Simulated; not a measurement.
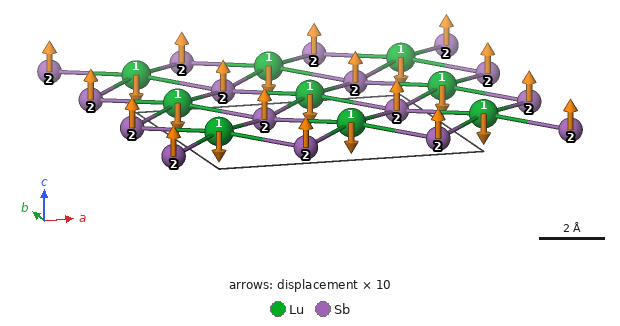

A relaxation of a slab of composition LuSb. The starting structure is drawn; orange arrows show the displacements (the part carried along by the change of the cell is left out), magnified 10 times.

Style: ball-and-stick. Shown: the 2 × 2 repeat of the cell, outlined in the plane, without the vacuum, slightly off an axis.

The calculation used DFT PBE+D3(BJ), scalar-relativistic, plane waves, PAW.

The input:
```yaml
crystal:
  lattice:
    - [4.320275, 0.0, 0.0]
    - [0.0, 4.320275, 0.0]
    - [0.0, 0.0, 28.0]
  atoms:
    - { symbol: Lu, position: [0.0, 0.0, 0.5035714286] }
    - { symbol: Sb, position: [0.5, 0.5, 0.4964285714] }
  periodic: [true, true, false]
basis:
  ecutwfc: 420
kpoints:
  mp_grid: { grid: [10, 10, 1] }
hamiltonian:
  xc: pbe
  dispersion: d3bj
scf:
  occupations: { method: gaussian, width: 0.1 }
output:
  forces: true
  stress: true
  eigenvalues: true
relax:
  adjacent_minimum: "off"
  f_tol: 0.005
  max_steps: 80
  cell: { stress_2d_tol: 0.02 }
```

Command:
```bash
dft run input.yaml --threads 2 --pin off --max-ram 5632MiB --backend cpu --events-out ev --progress --plain --runs-dir out
```

> What happened in the run?

After 3 accepted moves (4 points after the start) the energy has fallen by 0.194 eV per cell of the calculation. Largest force component: 0.22 eV/Å at the start, 0.00052 eV/Å at the end. At 1 point the geometry stayed and the basis and grid were re-selected for the new cell (energy shift of 1.1 meV per cell of the calculation at most each time). The largest moves relative to the cell and the layer's centre, 0.10 Å, are those of Lu1 and Sb2. Lu1 goes along the normal (−c). By element the largest moves are Lu 0.10 Å, Sb 0.10 Å. In the plane the drawn cell goes a 8.641 → 8.259 Å (−4.4 %), b 8.641 → 8.259 Å (−4.4 %). Among the contacts that change: Lu1–Sb2 3.061 → 2.920 Å. Among the angles between lasting bonds that change: Sb2–Lu1–Sb2 172.5° → 180.0°, Lu1–Sb2–Lu1 172.5° → 180.0°.

Run time: the PBE+D3(BJ) cell relaxation behind this (2 atoms in its input) took 81 s (wall time) on 2 threads of Arm Neoverse V1, with a peak memory of 0.74 GiB. The host was shared with other jobs. The program was a development build.
